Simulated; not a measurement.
# Single-point calculation of B₃As

System: B₃As (4 atoms in the cell).
Method: DFT, PBE, plane waves, PAW.

The structure was made by a generator, so it may or may not be a known phase.

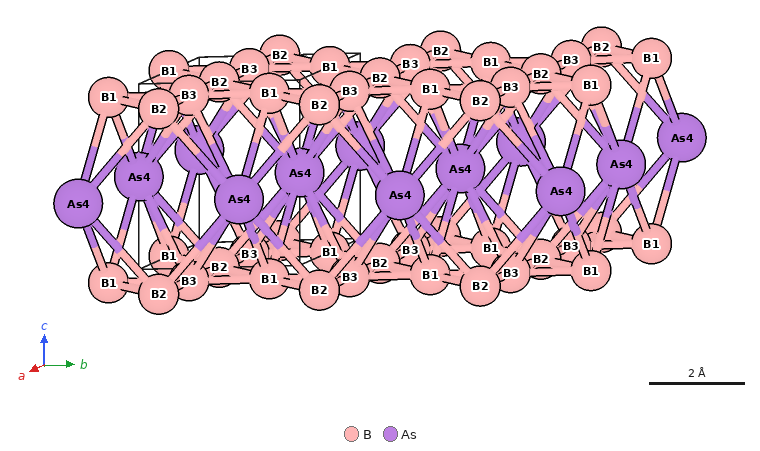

Figure 1. The structure (ball-and-stick view of the cell of the calculation, repeated 2 × 3 × 1, seen slightly off an axis; atoms are numbered from 1 in the order of the input). An atom can appear more than once, as a periodic image. Near neighbours in the periodic cell (some may lie outside the picture): B has 4 As at 2.63 Å and 4 B at 1.72 Å; As has 12 B at 2.63 Å.

**The input**
```yaml
crystal:
  lattice:
    - [3.4349887243, 0.0, 0.0]
    - [-1.7174943622, 2.974787497, 0.0]
    - [0.0, 0.0, 3.9855727385]
  atoms:
    - { symbol: B, position: [0.5, 0.0, 0.0] }
    - { symbol: B, position: [0.0, 0.5, 0.0] }
    - { symbol: B, position: [0.5, 0.5, 0.0] }
    - { symbol: As, position: [0.0, 0.0, 0.5] }
basis:
  ecutwfc: 420
kpoints:
  mp_grid: { grid: [0, 18, 12] }
hamiltonian:
  xc: pbe
scf:
  occupations: { method: gaussian, width: 0.1 }
  max_iter: 50
output:
  forces: true
  eigenvalues: true
  stress: true
```

Run on 1 thread of Intel Xeon @ 2.50GHz (Skylake/Cascade Lake), 189 GiB of memory available, shared host.

Launched with:
```bash
dft run input.yaml --threads 1 --pin off --max-ram 2560MiB --backend cpu --events-out ev --progress --plain --runs-dir out
```

**What the program printed**
```
Error: invalid value for `kpoints.mp_grid.grid`: each dimension must be in 1..=255
```

**Outcome**

| quantity | value |
| --- | --- |
| outcome | refused by the program |
| space group (tolerance 0.01 Å) | P6/mmm (191) |

**What went wrong**

The input was spoiled on purpose: a mesh with a zero or a mesh and a spacing (`kpoints.mp_grid.grid`). The program refused the input: “invalid value for `kpoints.mp_grid.grid`: each dimension must be in 1..=255”

The run behind this (4 atoms in its input) lasted 0.16 s of wall time on one thread of Intel Xeon at 2.5 GHz (Skylake/Cascade Lake). The machine was shared, and the program was a development build.
